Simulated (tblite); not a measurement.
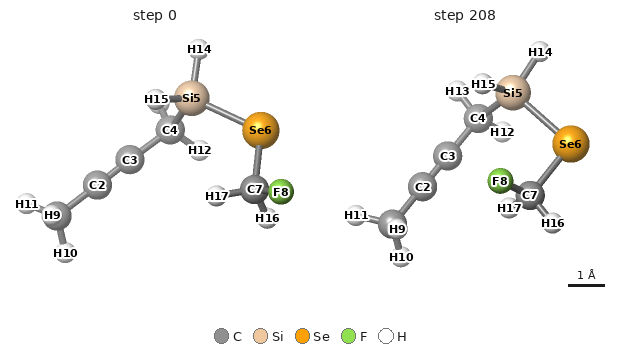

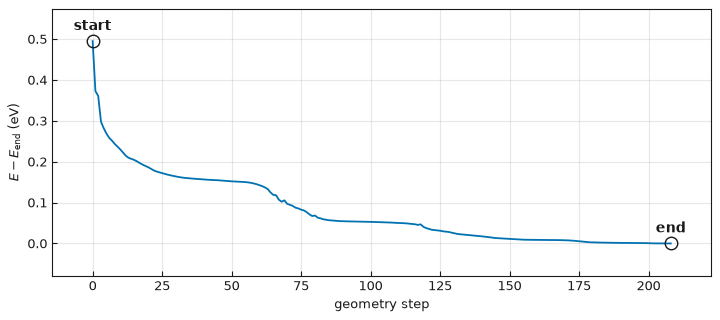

First and last geometry of a relaxation of C$_{5}$H$_{9}$FSeSi, with the history of the run. A ball-and-stick model, seen at a tilt.

These are results of GFN2-xTB geometry optimisation, gas phase in tblite 0.8.0, not measurements. 

Q: What do the curves and the structures tell?

A: It converged. Over 208 geometry steps the energy falls by 0.495 eV. The atom that moves furthest after the best rigid fit is the F atom (2.67 Å). Largest moves by element: F 2.67 Å, H 1.61 Å, C 1.07 Å, Se 0.40 Å, Si 0.37 Å. Near-neighbour distances that change, for instance: C–Se 1.915 → 1.965 Å, C–C 1.484 → 1.447 Å, C–H 1.126 → 1.093 Å, C–Si 1.893 → 1.918 Å. Among the angles between lasting bonds that change: Si–Se–C 114.4° → 97.9°, Se–Si–H 110.5° → 102.7°, C–Si–H 105.3° → 110.7°. Among other motions, groups turn about C–Se by about 75°, C–Si by about 35°.

Time and hardware: the GFN2-xTB geometry optimisation behind this (17 atoms in its input) needed 3.1 s (wall time) on one thread of Intel Xeon at 2.7 GHz, with a peak memory of 0.18 GiB. The host was shared with other jobs, which can slow a run.
